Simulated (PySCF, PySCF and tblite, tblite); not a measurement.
# C3H7BN2O2: a path driven as rotation about a bond, and NMR exchange, part 2 of 2

PySCF and tblite. Atoms count from 0. The steps go on from the part before.

### 8 Shieldings, end: PBE0/pcSseg-1

The job: settings as JSON, then the geometry in Å.

```
{"job": {"kind": "nmr", "xc": "PBE0", "basis": "pcSseg-1", "pop": false}, "charge": 0, "multiplicity": 1}
C      1.470666     0.118997    -1.067179
O      1.376009     0.314787     0.320739
B      0.323557     0.072558     1.153356
N      0.557741     0.342978     2.511939
O     -0.939561    -0.428216     0.894875
C     -1.508965    -0.733833    -0.350203
C     -1.793413     0.449171    -1.142795
N     -2.007410     1.394010    -1.749709
H      1.445152    -0.945955    -1.322804
H      2.436081     0.525481    -1.375216
H      0.679551     0.643002    -1.611224
H     -0.145003     0.227803     3.216150
H      1.430745     0.707325     2.840639
H     -2.462952    -1.241052    -0.144588
H     -0.876379    -1.409498    -0.945417
```

What it wrote:

```text
coarse grid: 12984 points
cycle   1  E = -402.7068167349  dE =  1.194e+00  |g| = 9.021e-01  |ddm| = 3.380e+00
cycle   2  E = -402.4553200979  dE =  2.515e-01  |g| = 1.451e+00  |ddm| = 1.595e+00
cycle   3  E = -402.8470171102  dE = -3.917e-01  |g| = 2.782e-01  |ddm| = 1.070e+00
cycle   4  E = -402.8619832303  dE = -1.497e-02  |g| = 8.302e-02  |ddm| = 2.037e-01
cycle   5  E = -402.8633160534  dE = -1.333e-03  |g| = 1.854e-02  |ddm| = 6.148e-02
cycle   6  E = -402.8633785594  dE = -6.251e-05  |g| = 5.925e-03  |ddm| = 1.332e-02
cycle   7  E = -402.8633852768  dE = -6.717e-06  |g| = 1.070e-03  |ddm| = 3.800e-03
final grid: 126840 points
cycle   8  E = -402.9260676887  dE = -3.844e-05  |g| = 1.305e-02  |ddm| = 2.805e-02
cycle   9  E = -402.9260355101  dE =  3.218e-05  |g| = 1.882e-02  |ddm| = 1.649e-02
cycle  10  E = -402.9260987183  dE = -6.321e-05  |g| = 1.491e-03  |ddm| = 1.001e-02
cycle  11  E = -402.9260991575  dE = -4.393e-07  |g| = 5.879e-04  |ddm| = 1.222e-03
cycle  12  E = -402.9260992207  dE = -6.312e-08  |g| = 2.292e-04  |ddm| = 4.883e-04
cycle  13  E = -402.9260992313  dE = -1.063e-08  |g| = 3.905e-05  |ddm| = 1.544e-04
cycle  14  E = -402.9260992316  dE = -3.400e-10  |g| = 6.533e-06  |ddm| = 3.219e-05
converged SCF energy = -402.9260992316

GIAO shielding tensors (ppm)
atom      isotropic    diamagn.    paramagn.     s11        s22        s33       span
  0 C      133.035     247.153    -114.119    107.452    108.373    183.279     75.827
  1 O      283.413     394.667    -111.254    192.652    315.780    341.809    149.157
  2 B       82.933     195.923    -112.989     68.911     89.076     90.812     21.902
  3 N      211.257     317.816    -106.559    172.175    202.216    259.380     87.204
  4 O      271.660     394.862    -123.201    199.591    285.302    330.088    130.497
  5 C      135.039     243.941    -108.902    114.308    118.001    172.808     58.500
  6 C       62.712     263.710    -200.999    -55.426    -50.086    293.647    349.072
  7 N      -42.140     339.296    -381.436   -204.194   -195.277    273.052    477.246
  8 H       27.680      30.926      -3.246     24.413     25.277     33.351      8.939
  9 H       27.669      29.025      -1.357     23.348     25.814     33.844     10.496
 10 H       26.775      32.769      -5.994     21.896     27.123     31.307      9.411
 11 H       29.889      31.405      -1.515     23.571     27.390     38.706     15.135
 12 H       29.869      31.351      -1.482     23.532     27.225     38.851     15.318
 13 H       26.992      25.498       1.493     22.121     26.336     32.518     10.398
 14 H       26.711      29.633      -2.922     23.735     25.558     30.842      7.106
```

It took 18 s on 1 thread of INTEL XEON PLATINUM 8581C at 2.10GHz, shared host; peak memory 0.8 GiB.

This run: HOMO -7.32 eV, LUMO 0.12 eV; dipole 3.03 D.

### 9 Kinetics and line shapes

The job: settings as JSON, then the geometry in Å.

```
{"job": {"smiles": "COB(N)OCC#N", "charge": 0, "mult": 1, "motion": "rotation", "what": "boronate", "atoms": [2, 1], "drives": [{"terms": [["t", [3, 2, 1, 0], 0.5], ["t", [4, 2, 1, 0], 0.5]], "by": 180, "n": 12}], "study": "path", "level": {"kind": "nmr", "xc": "PBE0", "basis": "pcSseg-1"}, "fields": [60, 200, 270], "first": 5, "seed": 397, "kind": "path"}, "charge": 0, "multiplicity": 1}
C      1.958157     0.154995    -0.757761
O      0.610927    -0.131047    -0.483700
B      0.090016    -0.127493     0.781037
N      0.819308     0.108716     1.958054
O     -1.252307    -0.404692     0.927204
C     -2.052727    -0.609088    -0.213531
C     -2.252912     0.616435    -0.963892
N     -2.403050     1.595571    -1.533687
H      2.621118    -0.572010    -0.278008
H      2.224155     1.159594    -0.416225
H      2.085243     0.099680    -1.839468
H      0.374306     0.111120     2.855907
H      1.796144     0.330504     1.984652
H     -3.026097    -0.976874     0.135480
H     -1.596693    -1.347422    -0.888832
```

What it wrote:

```text
stationary points (kcal/mol above the start)
  n  kind          group   xTB      DFT    lowest mode
  0  minimum      C1       0.00     0.00      27.2
  1  saddle       C1       8.66     8.54    -135.8
  2  minimum      C1       3.80     6.44      44.3

GFN2-xTB energies: T/K, barrier G, reaction G (kcal/mol), k forward, k back (1/s)
 150.00     8.19     3.86       3.65   1.53e+06
 200.00     8.25     3.91      4e+03   7.42e+07
 250.00     8.34     3.95   2.68e+05    7.6e+08
 298.15     8.44     3.99   4.07e+06    3.4e+09
 350.00     8.56     4.02    3.3e+07   1.08e+10
 400.00     8.69     4.06   1.49e+08   2.45e+10
 500.00     8.99     4.12   1.23e+09   7.73e+10

PBE0/pcSseg-1 + D3(BJ) energies: T/K, barrier G, reaction G (kcal/mol), k forward, k back (1/s)
 150.00     8.07     6.49        5.4   1.56e+10
 200.00     8.14     6.54   5.37e+03   7.52e+10
 250.00     8.22     6.58    3.4e+05   1.93e+11
 298.15     8.32     6.62   4.96e+06   3.54e+11
 350.00     8.44     6.66   3.91e+07   5.61e+11
 400.00     8.57     6.69   1.72e+08    7.8e+11
 500.00     8.87     6.75   1.38e+09   1.23e+12
```

Barriers by level (kcal/mol; entropies in cal/(mol K)). Zero-point and thermal terms come from xTB in every row. ΔG‡ leaves symmetry out; the rate counts one path; effective ΔG‡, where given, is the barrier that would give that rate by Eyring's equation alone:

```tsv
level	ΔE‡	with zero-point	ΔH‡	ΔS‡	ΔG‡ (298 K)	ΔE of reaction	k at 298 K (1/s)	effective ΔG‡
GFN2-xTB	8.66	8.13	7.77	-2.2	8.44	3.80	4.1e+06	8.44
PBE0/pcSseg-1 + D3(BJ)	8.54	8.01	7.65	-2.2	8.32	6.44	5e+06	8.32
```

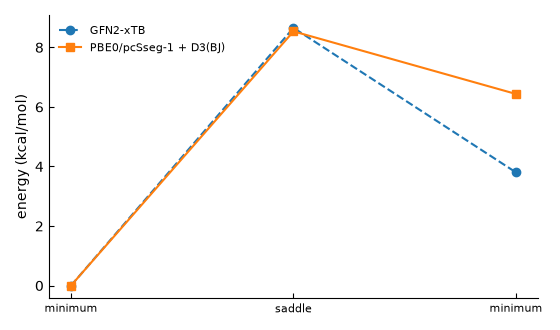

The xTB stationary points, at both levels.

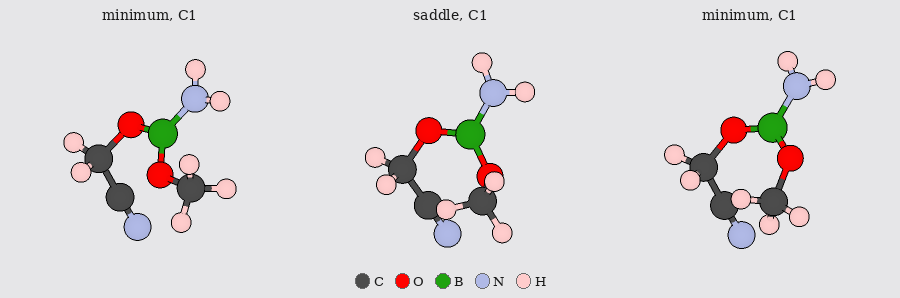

The stationary points in order.

Sites that the driver pairs across this motion, and where their lines would merge (no couplings; faster rotations, inversion at nitrogen or exchange between molecules can average them sooner):

```tsv
nucleus	sites: shielding (ppm)	proton frequency (MHz)	spread (Hz)	coalescence (K)	lines at 298 K
17O	O1: 273.6; O1 (end): 283.4	270	360	not given	–
17O	O4: 263.3; O4 (end): 271.7	270	305	not given	–
15N	N3: 219.1; N3 (end): 211.3	270	215	not given	–
11B	B2: 80.5; B2 (end): 82.9	270	207	not given	–
1H	H8, H9, H10: 27.85; H8, H9, H10 (end): 27.38	270	128	not given	–
15N	N7: -37.6; N7 (end): -42.1	270	124	not given	–
1H	H11: 29.50; H11 (end): 29.89	270	105	not given	–
1H	H13: 27.34; H13 (end): 26.99	270	95	not given	–
```

A dash: the driver gave no coalescence for this row (it judged the minor form too scarce).

Rows that set an atom against itself at the end compare its shielding in the two forms.

Lines of quadrupolar nuclei are broad, so their coalescence could hardly be seen.

### 10 What came out

What follows sums up all 2 parts.

| quantity | value |
| --- | --- |
| barrier (PBE0/pcSseg-1 + D3(BJ)) | ΔE‡ 8.5, ΔG‡(298 K) 8.3 kcal/mol |
| barrier (GFN2-xTB) | ΔE‡ 8.7 kcal/mol |
| rate at 298 K | 5e+06 s⁻¹ |
| end of the path | 6.4 kcal/mol from the start |

What this shows: The barrier is 8.5 kcal/mol at the DFT level (xTB: 8.7); with thermal terms and the count of paths the DFT value gives a rate of 5e+06 s⁻¹ at 298 K. An error of 1.4 kcal/mol changes that rate tenfold.

Hardware for the timed runs behind this: one thread of Intel Xeon Platinum 8581C. The machines were shared with other jobs.
